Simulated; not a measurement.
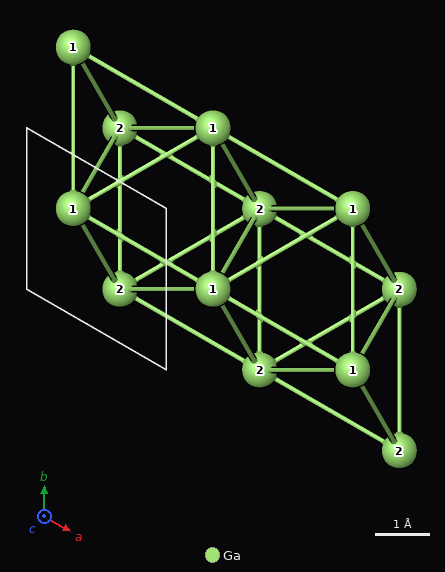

A crystal of Ga (built on the hcp type) (coarse preliminary run), before the relaxation. The picture is a ball-and-stick view of the cell of the calculation, repeated 3 × 2 × 1 with one cell outlined, seen along the c axis.

Level of theory: DFT PBE, scalar-relativistic, plane waves, PAW.

Input
```yaml
crystal:
  lattice:
    - [3.0259128626, 0.0, 0.0]
    - [-1.5129564313, 2.6205174086, 0.0]
    - [0.0, 0.0, 4.9423243422]
  atoms:
    - { symbol: Ga, position: [0.3333333333, 0.6666666667, 0.75] }
    - { symbol: Ga, position: [0.6666666667, 0.3333333333, 0.25] }
basis:
  ecutwfc: 600
  ecutrho_ratio: 5
kpoints:
  mp_grid: { grid: [8, 8, 4] }
hamiltonian:
  xc: pbe
scf:
  occupations: { method: gaussian, width: 0.05 }
output:
  forces: true
  stress: true
  eigenvalues: true
relax:
  f_tol: 0.03
  max_steps: 60
  cell: { stress_tol: 0.3 }
```

Predict the outcome.

No atom moves by more than 0.005 Å relative to the cell. The volume changes by −2.7 %, with a = b 3.026 → 2.998 Å (−0.9 %), c 4.942 → 4.898 Å (−0.9 %). Some distances before and after: Ga1–Ga1 3.026 → 2.998 Å. The space group stays P6_3/mmc (No. 194). After 1 accepted move (2 points after the start) the energy has fallen by 2.5 meV per atom. All forces vanish by symmetry, so only the cell relaxes. Pressure: −1.29 GPa at the start and −0.16 GPa at the end. At 1 point the geometry stayed and the basis and grid were re-selected for the new cell (energy shift of less than 0.05 meV per atom at most each time). The run took about 8 core-seconds on a shared host.

The structure at the end:

```
CELL_PARAMETERS angstrom
2.99761 0.00000 0.00000
-1.49881 2.59601 0.00000
0.00000 0.00000 4.89790
ATOMIC_POSITIONS crystal
Ga 0.33333 0.66667 0.75000
Ga 0.66667 0.33333 0.25000
```

After the run, drawn alike:

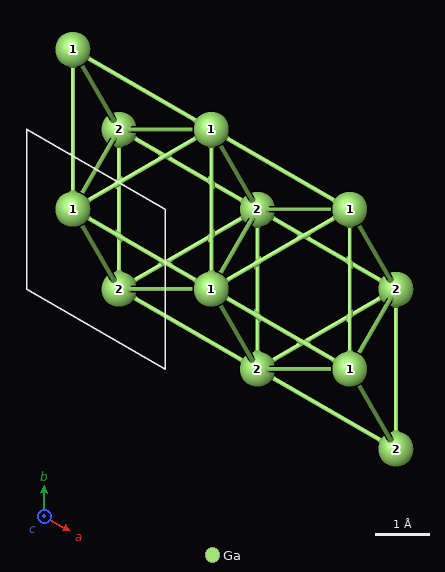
